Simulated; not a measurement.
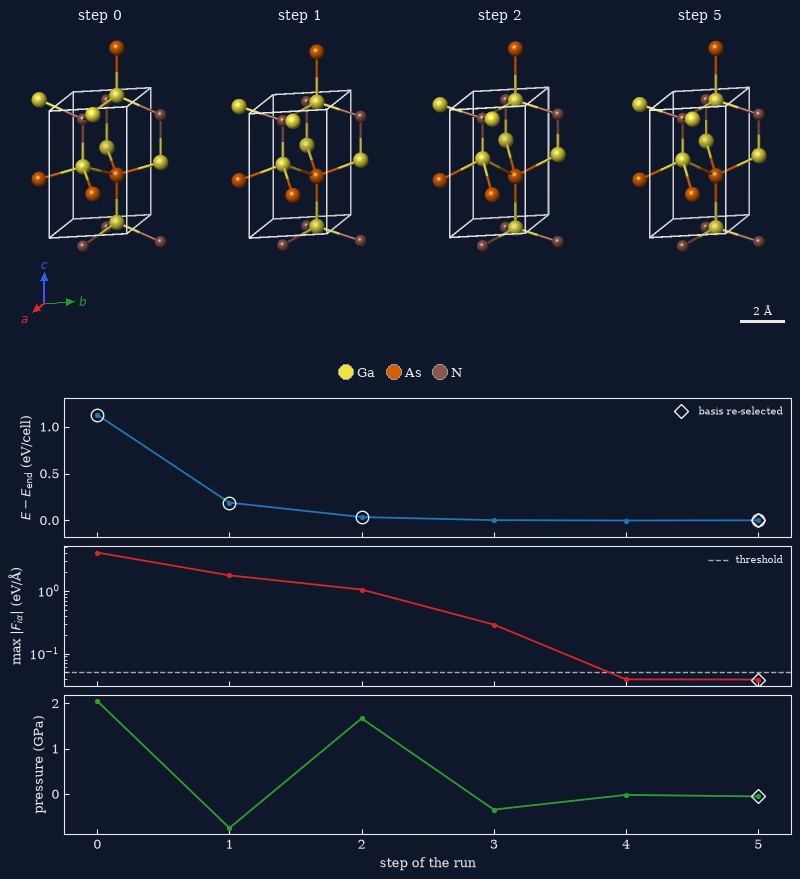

Frames of a relaxation of solid Ga₂AsN (a generated structure, set up in P3m1) (coarse preliminary run), marked on the history of the run. A ball-and-stick model of the cell of the calculation, seen slightly off an axis.

The calculation used DFT PBEsol, scalar-relativistic, plane waves, PAW.

Input
```yaml
crystal:
  lattice:
    - [3.6402405054, 0.0, 0.0]
    - [-1.8201202527, 3.1525407535, 0.0]
    - [0.0, 0.0, 6.003375105]
  atoms:
    - { symbol: Ga, position: [0.3333333333, 0.6666666667, 0.9999841] }
    - { symbol: Ga, position: [0.6666666667, 0.3333333333, 0.4999841] }
    - { symbol: As, position: [0.3333333333, 0.6666666667, 0.3740159] }
    - { symbol: "N", position: [0.6666666667, 0.3333333333, 0.8740159] }
basis:
  ecutwfc: 420
kpoints:
  mp_grid: { grid: [6, 6, 4] }
hamiltonian:
  xc: pbesol
scf:
  occupations: { method: gaussian, width: 0.1 }
output:
  forces: true
  stress: true
  eigenvalues: true
relax:
  adjacent_minimum: "off"
  f_tol: 0.05
  max_steps: 80
  cell: { stress_tol: 0.5 }
```

Run as
```bash
dft run input.yaml --threads 4 --pin off --max-ram 12288MiB --backend cpu --events-out ev --progress --plain --runs-dir out
```

Q: Describe the path.

A: The atom that moves furthest relative to the cell is Ga2 (0.30 Å along +c). By element the largest moves are Ga 0.30 Å, As 0.05 Å. N stays in place. The drawn cell changes as follows: a = b 3.640 → 3.570 Å (−1.9 %), c 6.003 → 6.023 Å (+0.3 %); the volume changes by −3.5 %. Among the contacts that change: Ga2–N4 2.245 → 1.950 Å, Ga1–As3 2.245 → 2.461 Å, Ga1–N4 2.234 → 2.122 Å, Ga2–As3 2.234 → 2.340 Å. Among the angles between lasting bonds that change: As3–Ga2–As3 109.2° → 99.4°, Ga2–As3–Ga2 109.2° → 99.4°, Ga1–As3–Ga2 109.8° → 118.3°. The space group stays P3m1 (No. 156). After 4 accepted moves (5 points after the start) the energy has fallen by 1.129 eV per cell of the calculation. The largest force component goes from 4.1 to 0.039 eV/Å. The pressure goes from 2.05 to −0.05 GPa. At 1 point the geometry stayed and the basis and grid were re-selected for the new cell (energy shift of 2.4 meV per cell of the calculation at most each time). From step 0 to 1: Ga1 moves most (0.19 Å), volume −1.8 %, energy −0.940 eV per cell of the calculation. From step 1 to 2: Ga2 moves most (0.17 Å), volume −3.7 %, energy −0.154 eV per cell of the calculation. From step 2 to 5: Ga2 moves most (0.05 Å), volume +2.0 %, energy −34.5 meV per cell of the calculation.
